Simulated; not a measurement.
Single-point calculation of PdS₂

System: PdS₂ (P-3m1, 3 atoms in the cell).
Method: independent-particle optics of PBE bands, plane waves, PAW, no spin polarisation.

The structure was built on a prototype by a generator. The geometry comes from this level: r2scan-rvv10.

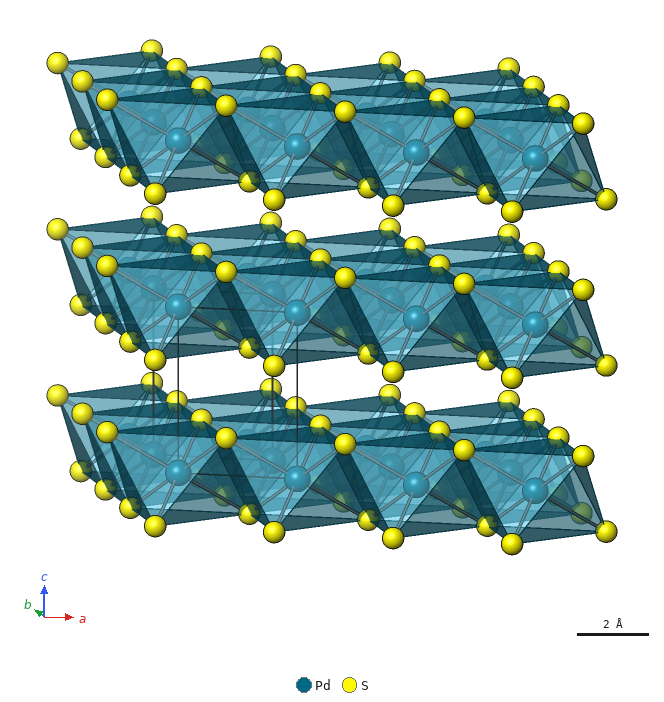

**Figure 1.** The structure as given in the input (polyhedral view of the cell of the calculation, repeated 3 × 2 × 2, seen slightly off an axis; polyhedra are completed across the faces of the cell). An atom can appear more than once, as a periodic image.

### Results in brief

- outcome: converged
- space group (tolerance 0.01 Å): P-3m1 (164)
- electrons treated: 30
- free energy: −8777.4676 eV
- Fermi energy: 10.783 eV
- band gap: none (metallic)
- hardware: 4 threads of Arm Neoverse V2, 24 GiB of memory available, shared host
- wall time: 33 s (CPU time 2.2 min)
- peak memory: 0.8 GiB

### Remarks

The program warns: the optical spectrum is taken on partly filled bands.

### Input file
```yaml
crystal:
  lattice:
    - [3.5597704301, 0.0, 0.0]
    - [-1.7798852151, 3.0828516241, 0.0]
    - [0.0, 0.0, 4.7665702726]
  atoms:
    - { symbol: Pd, position: [0.0, 0.0, 0.0] }
    - { symbol: S, position: [0.3333333333, 0.6666666667, 0.2582536231] }
    - { symbol: S, position: [0.6666666667, 0.3333333333, 0.7417463769] }
kpoints:
  mp_grid: { grid: [6, 6, 4] }
hamiltonian:
  xc: pbe
scf:
  occupations: { method: fermi_dirac, width: 0.02 }
output:
  optics:
    e_range: [0, 12]
    de: 0.05
    sigma: 0.1
    bands: { spectra_wanted_up_to: 12 }
  write_density: true
  write_potential: true
  elf: true
  volumetric_format: npy
```

Run as:
```bash
dft run input.yaml --threads 4 --pin off --max-ram 3686MiB --backend cpu --events-out ev --progress --plain --runs-dir out
```

### The program's output
```
Engine: dft, aarch64-unknown-linux-gnu
Pseudopotentials: kind: paw
Pseudopotential: Pd, paw, valence charge 18, recommended cutoff 420 eV (normal), Pd.paw
Pseudopotential: S, paw, valence charge 6, recommended cutoff 420 eV (normal), S.paw
Functional definition: PBE
  parameter kappa = 0.804
  parameter beta = 0.06672455060314922
  exchange = pbe_x(kappa = kappa, mu = beta*pi^2/3)
  correlation = pbe_c(beta = beta)
Crystal: 3 atoms, lattice volume = 52.310 Å³
Basis set: ecut = 420 eV, 993 PW (Γ)
Bands: 19, of which v1, the nominal top of the filled ones, is band 15 counted from 1 (14 counted from 0)
Symmetry: 12 space group operations
Space group: P-3m1 (ITA 164), of the structure as read, at distance tolerance 3.7e-5 Å
k-points: 24 of 144
Non-local potential: Pd, projectors of the file, l = 0: 2, l = 1: 2, l = 2: 2, l = 3: 1
Non-local potential: S, projectors of the file, l = 0: 2, l = 1: 2, l = 2: 2
PAW form: soft (Blöchl's): semilocal exchange-correlation on the pseudo side does not see the compensation charge
PAW one-centre angular grid: Pd, 590 points (default); XC on 64 Gauss nodes
PAW one-centre angular grid: S, 110 points (default); XC on 64 Gauss nodes
Initial density: superposition of atomic densities (neutral atoms: chi_scale 0, normalization atom), corrected by the library's trained network
Initial wavefunctions: pseudopotential atomic-orbital guess
Functional: x = pbe(κ = 0.804, μ = 0.2195149727645171), c = pbe(β = 0.06672455060314922)
SCF iter   1: F=—  HF=-8777.466713 eV  |F-HF|=—  |Δ(HF+E_count)|=         —  Δρ=2.34e-3  dr2=2.31e-3  ethr=1.77e-3  ⟨swp⟩=5.5  Hψ=2267  notcnv=0
preconditioner: auto → Kerker (q_TF=auto, 2.487 Å⁻¹)  [metal: Δε(μ)=0.098 eV  Ē_g=9.415 eV  σ=0.020 eV  W_gap=0.50  n_scr=20 (ndim 8)  ℏωp=24.1 eV  f_vac=0.006  D(μ)=1.13/eV (n_scr^D=2)]
SCF iter   2: F=—  HF=-8777.467355 eV  |F-HF|=—  |Δ(HF+E_count)|=   6.42e-4  Δρ=1.19e-3  dr2=6.32e-4  ethr=7.69e-6  ⟨swp⟩=2.1  Hψ=1010  notcnv=0
preconditioner: auto → Resta (q_TF=auto, 2.487 Å⁻¹)  ε∞=7.5  [insulator: Δε(μ)=0.103 eV  Ē_g=9.415 eV  σ=0.020 eV  W_gap=0.50  n_scr=20 (ndim 8)  ℏωp=24.1 eV  f_vac=0.006  D(μ)=1.13/eV (n_scr^D=2)  ε∞_Penn≈7.5]
SCF iter   3: F=—  HF=-8777.467643 eV  |F-HF|=—  |Δ(HF+E_count)|=   2.88e-4  Δρ=3.38e-4  dr2=1.17e-4  ethr=2.11e-6  ⟨swp⟩=2.0  Hψ=766  notcnv=0
SCF iter   4: F=—  HF=-8777.467634 eV  |F-HF|=—  |Δ(HF+E_count)|=   9.21e-6  Δρ=1.19e-4  dr2=1.39e-5  ethr=3.89e-7  ⟨swp⟩=1.5  Hψ=563  notcnv=0
SCF iter   5: F=—  HF=-8777.467641 eV  |F-HF|=—  |Δ(HF+E_count)|=   6.72e-6  Δρ=3.18e-5  dr2=4.70e-7  ethr=4.63e-8  ⟨swp⟩=2.1  Hψ=630  notcnv=0
SCF iter   6: F=—  HF=-8777.467639 eV  |F-HF|=—  |Δ(HF+E_count)|=   1.40e-6  Δρ=1.15e-5  dr2=6.63e-8  ethr=1.57e-9  ⟨swp⟩=2.7  Hψ=754  notcnv=0
SCF iter   7: F=—  HF=-8777.467639 eV  |F-HF|=—  |Δ(HF+E_count)|=   1.60e-8  Δρ=1.99e-6  dr2=2.05e-9  ethr=2.21e-10  ⟨swp⟩=2.5  Hψ=705  notcnv=0
SCF iter   8: F=—  HF=-8777.467639 eV  |F-HF|=—  |Δ(HF+E_count)|=   1.84e-9  Δρ=3.38e-7  dr2=8.31e-11  ethr=6.83e-12  ⟨swp⟩=2.0  Hψ=718  notcnv=0
SCF iter   9: F=-8777.467639 eV  HF=-8777.467639 eV  |F-HF|=3.64e-12  |Δ(HF+E_count)|=  1.06e-10  Δρ=9.54e-8  dr2=7.05e-12  ethr=1.00e-12  ⟨swp⟩=3.0  Hψ=1103  notcnv=0
SCF 1 converged in 9 iterations: F = -8777.467639 eV  dr2 = 7.05e-12
  greatest PAW one-centre occupation: 0.999 electrons in one spin orbital (limit 2), on the Pd atom at site 0 (counted from 0), in its partial waves of l = 0
```

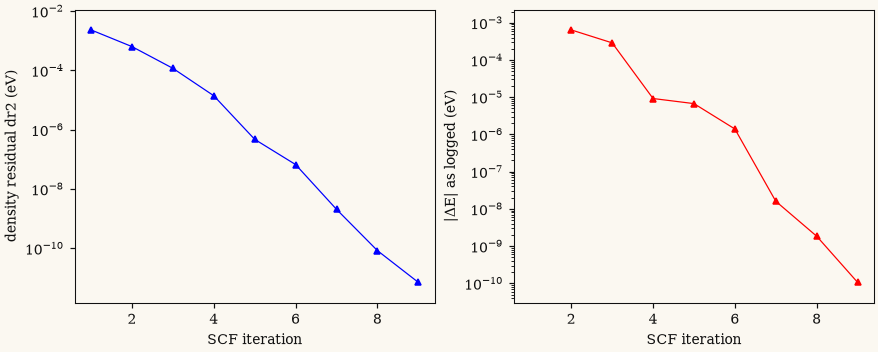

**Figure 2.** Convergence of the self-consistent field: density residual dr2 and size of the energy change against the SCF iteration. The residual falls at every step.

```
NSCF: frozen V_eff on 24 k-points
Optics k sum: 0 of 24 k-points
Optics k sum: 2 of 24 k-points
Optics k sum: 3 of 24 k-points
Optics k sum: 4 of 24 k-points
Optics k sum: 5 of 24 k-points
Optics k sum: 6 of 24 k-points
Optics k sum: 8 of 24 k-points
Optics k sum: 9 of 24 k-points
Optics k sum: 10 of 24 k-points
Optics k sum: 11 of 24 k-points
Optics k sum: 12 of 24 k-points
Optics k sum: 14 of 24 k-points
Optics k sum: 15 of 24 k-points
Optics k sum: 16 of 24 k-points
Optics k sum: 17 of 24 k-points
Optics k sum: 18 of 24 k-points
Optics k sum: 20 of 24 k-points
Optics k sum: 21 of 24 k-points
Optics k sum: 22 of 24 k-points
Optics k sum: 23 of 24 k-points
Optics k sum: 24 of 24 k-points
Optics k sum: 0 of 24 k-points
Optics k sum: 2 of 24 k-points
Optics k sum: 3 of 24 k-points
Optics k sum: 4 of 24 k-points
Optics k sum: 5 of 24 k-points
Optics k sum: 6 of 24 k-points
Optics k sum: 8 of 24 k-points
Optics k sum: 9 of 24 k-points
Optics k sum: 10 of 24 k-points
Optics k sum: 11 of 24 k-points
Optics k sum: 12 of 24 k-points
Optics k sum: 14 of 24 k-points
Optics k sum: 15 of 24 k-points
Optics k sum: 16 of 24 k-points
Optics k sum: 17 of 24 k-points
Optics k sum: 18 of 24 k-points
Optics k sum: 20 of 24 k-points
Optics k sum: 21 of 24 k-points
Optics k sum: 22 of 24 k-points
Optics k sum: 23 of 24 k-points
Optics k sum: 24 of 24 k-points
Optics k sum: 0 of 24 k-points
Optics k sum: 2 of 24 k-points
Optics k sum: 3 of 24 k-points
Optics k sum: 4 of 24 k-points
Optics k sum: 5 of 24 k-points
Optics k sum: 6 of 24 k-points
Optics k sum: 8 of 24 k-points
Optics k sum: 9 of 24 k-points
Optics k sum: 10 of 24 k-points
Optics k sum: 11 of 24 k-points
Optics k sum: 12 of 24 k-points
Optics k sum: 14 of 24 k-points
Optics k sum: 15 of 24 k-points
Optics k sum: 16 of 24 k-points
Optics k sum: 17 of 24 k-points
Optics k sum: 18 of 24 k-points
Optics k sum: 20 of 24 k-points
Optics k sum: 21 of 24 k-points
Optics k sum: 22 of 24 k-points
Optics k sum: 23 of 24 k-points
Optics k sum: 24 of 24 k-points
Optics k sum: 0 of 24 k-points
Optics k sum: 2 of 24 k-points
Optics k sum: 3 of 24 k-points
Optics k sum: 4 of 24 k-points
Optics k sum: 5 of 24 k-points
Optics k sum: 6 of 24 k-points
Optics k sum: 8 of 24 k-points
Optics k sum: 9 of 24 k-points
Optics k sum: 10 of 24 k-points
Optics k sum: 11 of 24 k-points
Optics k sum: 12 of 24 k-points
Optics k sum: 14 of 24 k-points
Optics k sum: 15 of 24 k-points
Optics k sum: 16 of 24 k-points
Optics k sum: 17 of 24 k-points
Optics k sum: 18 of 24 k-points
Optics k sum: 20 of 24 k-points
Optics k sum: 21 of 24 k-points
Optics k sum: 22 of 24 k-points
Optics k sum: 23 of 24 k-points
Optics k sum: 24 of 24 k-points
output.optics: what the bands over the 34 summed would add to eps1, eps2 and the energy-loss function is held between a lower and an upper bound (7 Lanczos steps). eps1, eps2 and their loss function (loss_summed_bands) are given on every row as the summed bands alone make them. Along an axis, on a row where the two bounds hold the loss function to about 1 % of the greater of itself and 0.5 % of |1/eps|, its cell (loss_completed) is given, with the completed eps1 and eps2 that it is formed of (a cell that is left empty reads nan in the table and null in the record). The two bounds hold it so along every axis on all 240 rows up to 12.000 eV. The run works to bound the rows up to 12.000 eV and no higher ones: a peak of the loss function over that energy may be left empty with no warning. To have the run work for it, set output.optics.bands.spectra_wanted_up_to to a higher energy. perfect_screening_sum, loss_f_sum_n_eff and, beside carriers, perfect_screening_limit are those of loss_summed_bands: over the bounded function the two sums would run over rows that are not all bounded, and lack what the bands left out lay past the top of the energy grid. Bounded is said of the bands left out alone, which are those that the basis at basis.ecutwfc holds: it says nothing of that cutoff, of the k-point mesh, of what the sum inside its cells errs by (eps2_relative_error), of the factors of all_electron_strengths, nor of how far the SCF is converged. The bands left out are taken at the k-points, and what their mean over the points' cells stands off that by is in neither bound: the run's estimate of it, which the test of a row counts in, is 0.09 % of |eps| at the most among the values given; where the mean stood off by over 0.5 % the points' spread read 0.1 to 3 times that
SCF converged after 9 iterations
Free energy (F): -8777.467639 eV
Harris-Foulkes:  -8777.467639 eV  (|F-HF|=3.64e-12)
Internal energy: -8777.466309 eV  (E = F + TS)
E sigma→0 (E₀):  -8777.466974 eV
Entropy (-TS):   -0.001330 eV (-0.443 meV/atom)
Fermi energy:    10.782806 eV
--- Per-component energies (eV) ---
  E_band       = -279.238858
  E_kinetic    = 723.738950
  E_local      = -3174.143836  (includes V_loc(G=0)·N_el)
  E_nonlocal   = 272.917346
  E_hartree    = 1310.518727
  E_xc         = -362.379392
  E_vxc        = -385.965115  (∫ρ·V_xc dr)
  E_paw        = -4949.137843  (= ΣΔE_a)
  E_vpaw       = -336.823964  (= ΣTr[D̂ρ^β])
  E_aug_tail   = 0.000216  (compensation charges beyond the density's cutoff)
  E_ewald      = -2598.980476
  E_smearing   = -0.001330  (= −TS)
  E_closure    = 0.000000  (closes the sum)
  Σ components = -8777.467639   (vs F -8777.467639, Δ=0.00e0)
--- Band table (eV; the first three rows and the last of 24) ---
  k-point 0: bands = ["-75.0342", "-40.7587", "-40.7587", "-40.6718", "-4.2026", "-1.2521", "4.0314", "4.6954", "4.6954", "6.9937", "6.9937", "8.5705", "9.8980", "9.8980", "11.3076", "11.8592", "11.8592", "15.2370", "17.0187"]
  k-point 1: bands = ["-75.0342", "-40.7587", "-40.7587", "-40.6719", "-3.9249", "-1.8714", "4.7244", "4.7244", "4.8370", "6.9754", "6.9754", "8.4433", "9.6150", "9.6150", "10.4787", "12.2981", "12.2981", "15.8221", "17.8279"]
  k-point 2: bands = ["-75.0342", "-40.7587", "-40.7587", "-40.6719", "-3.3805", "-2.6973", "4.7540", "4.7540", "5.8336", "6.9593", "6.9593", "8.0553", "9.3871", "9.3871", "9.7668", "12.7091", "12.7091", "16.7685", "18.2822"]
  k-point 23: bands = ["-75.0334", "-40.7713", "-40.7713", "-40.6693", "-2.1359", "-2.1359", "4.6601", "4.6601", "5.9006", "6.5407", "6.5407", "6.8226", "7.3384", "8.3656", "8.3656", "12.5965", "12.5965", "18.9484", "18.9484"]
```

### File rho_z.tsv
```
# z_ang	rho[e/angstrom^3]
# format = dft-planar-average/11
# lattice	3.559770430	0.000000000	0.000000000
# lattice	-1.779885215	3.082851624	0.000000000
# lattice	0.000000000	0.000000000	4.766570273
# sites	3
# site	46	0.000000000	0.000000000	0.000000000
# site	16	-0.000000000	2.055234416	1.230984043
# site	16	1.779885215	1.027617208	3.535586230
0.000000	1.632528e0
0.148955	1.543223e0
0.297911	1.312872e0
0.446866	1.019212e0
0.595821	7.476398e-1
0.744777	5.692006e-1
0.893732	4.802646e-1
1.042687	4.276874e-1
1.191643	3.884772e-1
1.340598	3.622582e-1
1.489553	3.421916e-1
1.638509	3.142686e-1
1.787464	2.701665e-1
1.936419	2.164678e-1
2.085374	1.677759e-1
2.234330	1.357590e-1
2.383285	1.248505e-1
2.532240	1.357590e-1
2.681196	1.677759e-1
2.830151	2.164678e-1
2.979106	2.701665e-1
3.128062	3.142686e-1
3.277017	3.421916e-1
3.425972	3.622582e-1
3.574928	3.884772e-1
3.723883	4.276874e-1
3.872838	4.802646e-1
4.021794	5.692006e-1
4.170749	7.476398e-1
4.319704	1.019212e0
4.468660	1.312872e0
4.617615	1.543223e0
```

### File v_z.tsv
```
# z_ang	v_es[eV]	v_tot[eV]
# format = dft-planar-average/11
# xc	pbe
# density_cutoff_ev	1680
# datasets	Pd=:simpson_from_first_knot:soft	S=:simpson_from_first_knot:soft
# lattice	3.559770430	0.000000000	0.000000000
# lattice	-1.779885215	3.082851624	0.000000000
# lattice	0.000000000	0.000000000	4.766570273
# sites	3
# site	46	0.000000000	0.000000000	0.000000000
# site	16	-0.000000000	2.055234416	1.230984043
# site	16	1.779885215	1.027617208	3.535586230
0.000000	-6.063288e-1	-1.379526e1
0.148955	-2.111276e-1	-1.335276e1
0.297911	7.826708e-1	-1.223860e1
0.446866	1.798092e0	-1.103396e1
0.595821	2.428283e0	-1.012796e1
0.744777	2.910386e0	-9.312536e0
0.893732	3.478046e0	-8.516807e0
1.042687	3.956426e0	-7.897407e0
1.191643	4.387970e0	-7.249566e0
1.340598	4.937703e0	-6.284899e0
1.489553	5.745447e0	-4.845027e0
1.638509	7.068551e0	-2.795540e0
1.787464	9.012063e0	-1.928578e-1
1.936419	1.115524e1	2.541167e0
2.085374	1.278791e1	4.722196e0
2.234330	1.364209e1	5.942623e0
2.383285	1.389379e1	6.323402e0
2.532240	1.364209e1	5.942623e0
2.681196	1.278791e1	4.722196e0
2.830151	1.115524e1	2.541167e0
2.979106	9.012063e0	-1.928578e-1
3.128062	7.068551e0	-2.795540e0
3.277017	5.745447e0	-4.845027e0
3.425972	4.937703e0	-6.284899e0
3.574928	4.387970e0	-7.249566e0
3.723883	3.956426e0	-7.897407e0
3.872838	3.478046e0	-8.516807e0
4.021794	2.910386e0	-9.312536e0
4.170749	2.428283e0	-1.012796e1
4.319704	1.798092e0	-1.103396e1
4.468660	7.826708e-1	-1.223860e1
4.617615	-2.111276e-1	-1.335276e1
```
